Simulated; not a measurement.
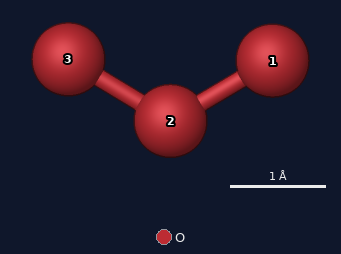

Figure 1. The structure (ball-and-stick view, seen on its broad side; atoms are numbered from 1 in the order of the input). Bond lengths as drawn: O–O 1.26 Å.

## Run report: O$_{3}$, single-point calculation

The run: single-point calculation of O$_{3}$, SMILES O=[O+][O-]. Method and program: CCSD(T)/def2-TZVPP, RHF.

The geometry was optimised with r2SCAN/def2-SVP.

Input
```yaml
crystal:
  periodic: [false, false, false]
  atoms:
    - {symbol: O, position_ang: [0.860091, -0.542421, 0.415067]}
    - {symbol: O, position_ang: [-0.232547, -0.322664, -0.161940]}
    - {symbol: O, position_ang: [-0.627544, 0.865085, -0.253127]}
basis:
  gaussian:
    orbitals: def2-TZVPP
correlation:
  method: ccsd_t
  frozen_orbitals: {O: 1}
scf:
  omitted_lower_state_checks: [cluster_reference, increment]
```

Run as:
```bash
dft run input.yaml --threads 1 --pin off --max-ram 3480MiB --events-out events.jsonl --progress --plain --runs-dir runs
```

The program's output
```
Functional definition: HF
  name "HF"
  exchange = exact_x
  correlation = 0
these checks for a lower state are left out or cut short: cluster_reference, increment
624 factors; integrals over basis functions are off by at most 9.1e-4 eV
mean field evaluation 1: about -6101.0940 eV, gradient 4.9e1 eV
mean field evaluation 2: about -6101.1020 eV, gradient 4.9e1 eV
mean field evaluation 4: about -6105.0313 eV, gradient 3.5e0 eV
mean field evaluation 8: about -6105.0899 eV, gradient 2.0e-1 eV
mean field -6105.09033871 eV, -224.3579317686 hartree, gradient 1.5e-6 eV, S^2 0.000000; 0 other end points of the search recorded, 0 dependent functions left out; unrestricted orbitals would lower it
3 core orbitals not correlated: weight in the atoms' cores, before any rotation towards them, 1.000 or more for the frozen orbitals, at most 0.000 for the correlated occupied ones
reference -6105.09033871 eV, -224.3579317686 hartree; 9, 9 occupied and 81, 81 virtual orbitals, 624 factors
second order -20.90116723 eV of doubles, -0.00000000 eV of singles
cycle   1  -18.87287162 eV  change     1.9e0 eV  update   1.7e-1
cycle   2  -19.85472753 eV  change   -9.8e-1 eV  update   7.6e-2
cycle   3  -20.09183471 eV  change   -2.4e-1 eV  update   2.8e-2
cycle   4  -20.08152981 eV  change    1.0e-2 eV  update   1.1e-2
cycle   5  -20.08395806 eV  change   -2.4e-3 eV  update   5.0e-3
cycle   6  -20.08513459 eV  change   -1.2e-3 eV  update   1.3e-3
cycle   7  -20.08380455 eV  change    1.3e-3 eV  update   5.3e-4
cycle   8  -20.08376633 eV  change    3.8e-5 eV  update   1.7e-4
cycle   9  -20.08383345 eV  change   -6.7e-5 eV  update   7.4e-5
cycle  10  -20.08373271 eV  change    1.0e-4 eV  update   2.8e-5
cycle  11  -20.08375970 eV  change   -2.7e-5 eV  update   9.2e-6
cycle  12  -20.08376583 eV  change   -6.1e-6 eV  update   2.9e-6
perturbative correction -1.23031171 eV, -0.0452131216 hartree
WARN: these amplitudes may be one of several solutions (largest doubles amplitude 0.19, level shift 0.21 eV)
Total energy: -6126.40441625 eV, -225.1412096712 hartree
Checks for a lower state left out: cluster_reference, increment
```

Summary

```tsv
quantity	value
outcome	converged
total energy	−225.141210 hartree
SCF energy	−224.357932 hartree
MP2 energy	−225.126035 hartree
CCSD energy	−225.095997 hartree
correlation energy	−0.783278 hartree
(T) correction	−0.045213 hartree
basis functions	93
T1 diagnostic	0.026
SCF solution under orbital rotations	stable within restricted orbitals
hardware	1 thread of Arm Neoverse V2, 24 GiB of memory available, shared host
wall time	2.4 s
peak memory	0.24 GiB
```
